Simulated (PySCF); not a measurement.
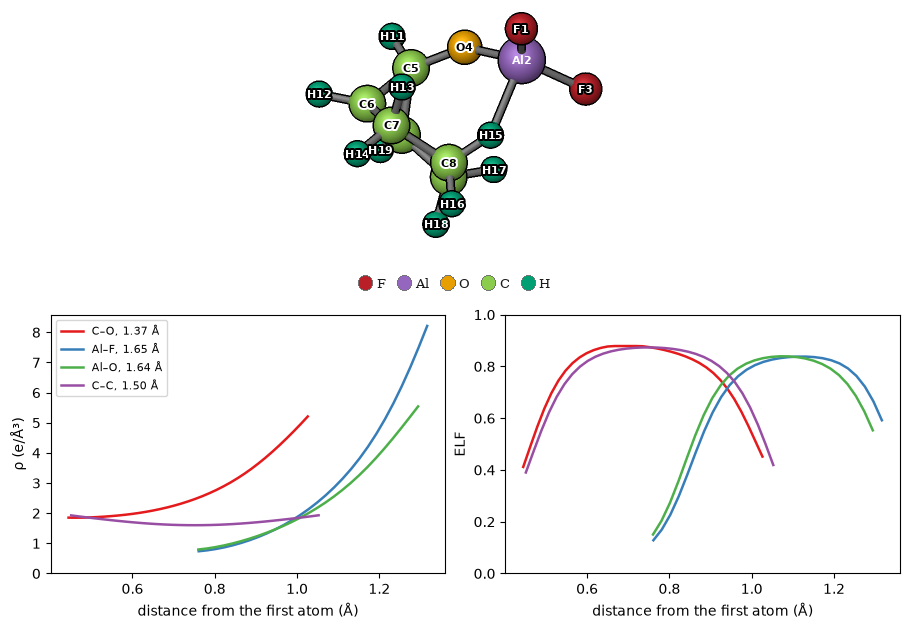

C6H9AlF2O. Electron density and electron localisation function along straight lines between neighbouring atoms. The curves leave out the atomic cores. The structure is drawn too.

Geometry: GFN2-xTB.

The calculation used PBE0/pcSseg-1, SCF density, gas phase, non-relativistic (PySCF 2.14.0).

The calculation's input:

```
{"job": {"kind": "nmr", "xc": "PBE0", "basis": "pcSseg-1"}, "charge": 0, "multiplicity": 1}
F      2.489679    -0.635614     2.169186
Al     1.809684    -1.229252     0.793428
F      1.625386    -2.857262     0.637316
O      1.668415    -0.258366    -0.525120
C      0.861916     0.554647    -1.273659
C     -0.162619     1.430216    -0.603149
C     -0.427286     1.144757     0.859332
C     -0.820660    -0.335580     0.940216
C     -1.152044    -0.810497    -0.480194
C     -0.604149     0.245026    -1.416000
H      1.378220     0.957399    -2.140813
H     -0.289885     2.446121    -0.946178
H      0.460403     1.348890     1.464229
H     -1.237116     1.781912     1.218731
H      0.040035    -0.934062     1.347950
H     -1.646387    -0.502679     1.630261
H     -0.699813    -1.785458    -0.682494
H     -2.230757    -0.900425    -0.617232
H     -1.072825     0.349477    -2.383271
```

Run with:

```sh
OMP_NUM_THREADS=1 python probes_run.py task.json out
```

> Compare the contacts.

C–O (1.37 Å): the density is about 2.2 e/Å³ at the midpoint, with its minimum of 1.9 e/Å³ about 0.5 Å from C; the ELF peaks at about 0.90 between the atoms (a polar covalent bond).
Al–F (1.65 Å): the density is about 0.87 e/Å³ at the midpoint; the ELF peaks at about 0.85 in the valence shell of F, 0.5 Å from its nucleus, and is about 0.30 at the midpoint.
Al–O (1.64 Å): ρ at the midpoint is about 0.93 e/Å³; the ELF peaks at about 0.85 in the valence shell of O, 0.6 Å from its nucleus, and is about 0.35 at the midpoint.
C–C (1.50 Å): the density is about 1.6 e/Å³ at the midpoint; the ELF peaks at about 0.85 between the atoms (a covalent bond).

The PBE0/pcSseg-1 NMR shielding run behind this (19 atoms in its input) took 2.9 min of wall time on one thread of Intel Xeon at 2.5 GHz, with a peak memory of 1 GiB. The host was shared with other jobs, which can slow a run.
